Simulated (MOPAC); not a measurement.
# PM7 run of SiN2H4BrCl (SMILES N[Si](N)(Cl)Br)

Aim: the vertical ionisation energy of SiN2H4BrCl at PM7, from 2 runs. 

Program for the calculation: MOPAC 23.2.5.

15 further runs of the same task are left out: 15 set aside as unsound or not needed.

### Step 1. The structure to begin with

The species is SiN2H4BrCl (9 atoms), meant as a singlet with charge 0. As SMILES, `N[Si](N)(Cl)Br`. Geometry: optimised at PM7. This is one conformer, not always the lowest.

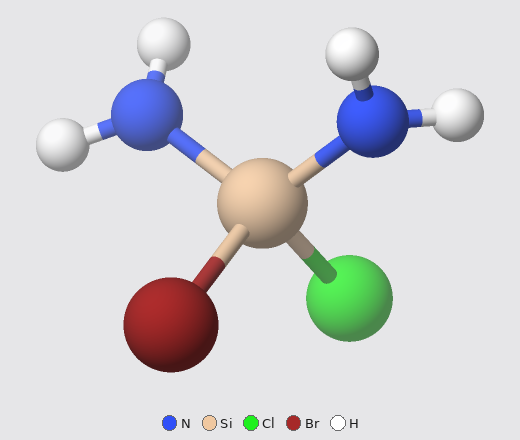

Viewed from a chosen angle; nitrogen blue, silicon light orange, chlorine green, bromine red, hydrogen white.

### Step 2. Vibrational wavenumbers at PM7

mol.mop reads:

```
PM7 FORCE THERMO(200,600,200) AUX(PRECISION=6) THREADS=1
job BrClH4N2Si

N     -0.452615 1     1.357487 1    -0.563706 1
Si     0.263671 1    -0.215712 1    -0.364661 1
N     -0.024033 1    -0.912983 1     1.208268 1
Cl    -0.465440 1    -1.332482 1    -1.894074 1
Br     2.450549 1    -0.117281 1    -0.487188 1
H     -0.406501 1     2.053400 1     0.166551 1
H     -1.202037 1     1.541021 1    -1.213662 1
H     -0.957852 1    -0.996172 1     1.584409 1
H      0.606862 1    -1.568842 1     1.645079 1
```

Command:

```sh
$ mopac mol.mop
```

mol.out:

```text
MOPAC v23.2.5
PM7 CALCULATION RESULTS
[...]
           Empirical Formula: H4 N2 Si Cl Br  =     9 atoms
      MOLECULAR POINT GROUP   :   C1
[...]
 DIPOLE           X         Y         Z       TOTAL
 POINT-CHG.    -0.982     2.076     0.185     2.304
 HYBRID        -0.319     0.884     0.534     1.081
 SUM           -1.301     2.960     0.719     3.312
          GRADIENT NORM =   0.07475
[...]
          ZERO POINT ENERGY      30.060 KCAL/MOL
[...]
 FREQUENCY            70.20         N 1 -- H 7         +34.2% (358.4%)      1.5%
[...]
 FREQUENCY           146.72         N 3 -- H 9         +20.4% (220.1%)     15.1%
[...]
 FREQUENCY          2744.00         N 3 -- H 9         +50.7% ( 72.9%)     98.3%
[...]
 FREQUENCY          2745.70         N 1 -- H 7         +49.6% ( 72.1%)     98.2%
[...]
 FREQUENCY          2781.67         N 1 -- H 6         +35.3% ( 58.4%)     97.8%
[...]
 FREQUENCY          2787.72         N 3 -- H 8         +36.8% ( 59.6%)     97.9%
[...]
   TEMP. (K)   PARTITION FUNCTION   H.O.F.    ENTHALPY  HEAT CAPACITY ENTROPY
                                   KCAL/MOL   CAL/MOLE    CAL/K/MOL  CAL/K/MOL
 298.00  VIB.     0.9371D+02                  3347.1856    20.3910    20.2545
         ROT.     0.4588D+06                   888.2803     2.9808    28.8869
         INT.     0.4300D+08                  4235.4659    23.3718    49.1414
         TRA.     0.2247D+28                  1480.4672     4.9680    41.3922
         TOT.                      -95.831    5715.9331    28.3398    90.5335
 200.00  VIB.     0.1401D+02                  1556.4553    15.8592    13.0277
         ROT.     0.2523D+06                   596.1613     2.9808    27.6982
[...]
           FORCE CONSTANT IN CARTESIAN COORDINATES (Millidynes/A)
    ATOM   CHEMICAL       X               Y               Z
   NUMBER   SYMBOL  FORCE CONSTANT  FORCE CONSTANT  FORCE CONSTANT
      1       N        7.256813        2.546606        4.279026
      2      Si        6.209293        5.308387        4.019600
      3       N        4.944134        6.095326        3.065383
      4      Cl        0.469000        1.074472        2.055926
      5      Br        0.482147        0.651835        2.051241
      6       H        1.853585        1.665735        1.741502
      7       H        1.937128        0.745579        2.562912
      8       H        0.889337        2.404387        1.985445
      9       H        3.349821        0.957172        0.975184
[...]
 * JOB ENDED NORMALLY *
[...]
```

Run time: 0.56 s. Hardware: 1 thread of Arm Neoverse N1, shared host.

### Step 3. The doublet cation: a single-point energy at PM7

calc.mop reads:

```
DOUBLET UHF DISP 1SCF CHARGE=1 PM7 THREADS=1 AUX(PRECISION=6)
BrClH4N2Si energy

N     -0.452615 +1     1.357487 +1    -0.563706 +1
Si     0.263671 +1    -0.215712 +1    -0.364661 +1
N     -0.024033 +1    -0.912983 +1     1.208268 +1
Cl    -0.465440 +1    -1.332482 +1    -1.894074 +1
Br     2.450549 +1    -0.117281 +1    -0.487188 +1
H     -0.406501 +1     2.053400 +1     0.166551 +1
H     -1.202037 +1     1.541021 +1    -1.213662 +1
H     -0.957852 +1    -0.996172 +1     1.584409 +1
H      0.606862 +1    -1.568842 +1     1.645079 +1
```

Command:

```sh
$ mopac calc.mop
```

calc.out:

```text
MOPAC v23.2.5
PM7 CALCULATION RESULTS
[...]
           Empirical Formula: H4 N2 Si Cl Br  =     9 atoms
      MOLECULAR POINT GROUP   :   C1
[...]
     SCF FIELD WAS ACHIEVED
[...]
                              SUM =        120.56298 KCAL/MOL = FINAL HEAT OF FORMATION
          TOTAL ENERGY            =      -1011.86745 EV
          ELECTRONIC ENERGY       =      -3110.77671 EV
          CORE-CORE REPULSION     =       2098.90926 EV
          COSMO AREA              =        139.39 SQUARE ANGSTROMS
          COSMO VOLUME            =        132.76 CUBIC ANGSTROMS
          IONIZATION POTENTIAL    =         14.721235 EV
          ALPHA SOMO LUMO (EV)    =        -14.733 -5.859
          BETA  SOMO LUMO (EV)    =        -14.721 -8.828
          NO. OF ALPHA ELECTRONS  =         16
          NO. OF BETA  ELECTRONS  =         15
          MOLECULAR WEIGHT        =        175.4875         POINT GROUP:  C1
[...]
                             CARTESIAN COORDINATES
   1    N       -0.452615000     1.357487000    -0.563706000
   2   Si        0.263671000    -0.215712000    -0.364661000
   3    N       -0.024033000    -0.912983000     1.208268000
   4   Cl       -0.465440000    -1.332482000    -1.894074000
   5   Br        2.450549000    -0.117281000    -0.487188000
   6    H       -0.406501000     2.053400000     0.166551000
   7    H       -1.202037000     1.541021000    -1.213662000
   8    H       -0.957852000    -0.996172000     1.584409000
   9    H        0.606862000    -1.568842000     1.645079000
           Empirical Formula: H4 N2 Si Cl Br  =     9 atoms
      MOLECULAR POINT GROUP   :   C1
[...]
              NET ATOMIC CHARGES AND DIPOLE CONTRIBUTIONS
  ATOM NO.   TYPE          CHARGE      No. of ELECS.   s-Pop       p-Pop       d-Pop
    1          N          -0.102282        5.1023     1.52827     3.57401
    2         Si           0.346192        3.6538     0.71903     2.58235     0.35242
    3          N          -0.643581        5.6436     1.53098     4.11261
    4         Cl          -0.034057        7.0341     1.98105     5.04822     0.00478
    5         Br           0.165123        6.8349     1.89567     4.93661     0.00259
    6          H           0.308005        0.6920     0.69200
    7          H           0.314411        0.6856     0.68559
    8          H           0.307493        0.6925     0.69251
    9          H           0.338696        0.6613     0.66130
 DIPOLE           X         Y         Z       TOTAL
 POINT-CHG.    -4.963     4.780     2.165     7.222
 HYBRID        -1.072     0.429     0.577     1.290
 SUM           -6.035     5.209     2.742     8.430
[...]
                    (S**2)  =    0.769499
[...]
 * JOB ENDED NORMALLY *
[...]
```

It took 0.06 s on 1 thread of Arm Neoverse N1, shared host.

### Step 4. What came out

Level: PM7.

| quantity | value |
| --- | --- |
| run 2, PM7: heat of formation | -95.8 kcal/mol |
| run 2, PM7: lowest harmonic wavenumber | 70 cm⁻¹ |
| run 2, PM7: highest harmonic wavenumber | 2788 cm⁻¹ |
| run 2, PM7: zero-point energy | 125.8 kJ/mol |
| doublet cation: total energy | -37.18544 Eh |
| doublet cation: HOMO energy (over α and β) | -14.72 eV |
| doublet cation: LUMO energy (over α and β) | -8.83 eV |
| doublet cation: dispersion energy | -3.03 kJ/mol |
| doublet cation: heat of formation | 120.6 kcal/mol |
| doublet cation: ⟨S²⟩ | 0.769 |
| vertical ionisation energy (to the doublet cation) | 9.384 eV |

What this shows: The vertical ionisation energy comes to 9.38 eV (905 kJ/mol). All 21 modes (run 2, PM7) are real, so the shape is a minimum at this level.
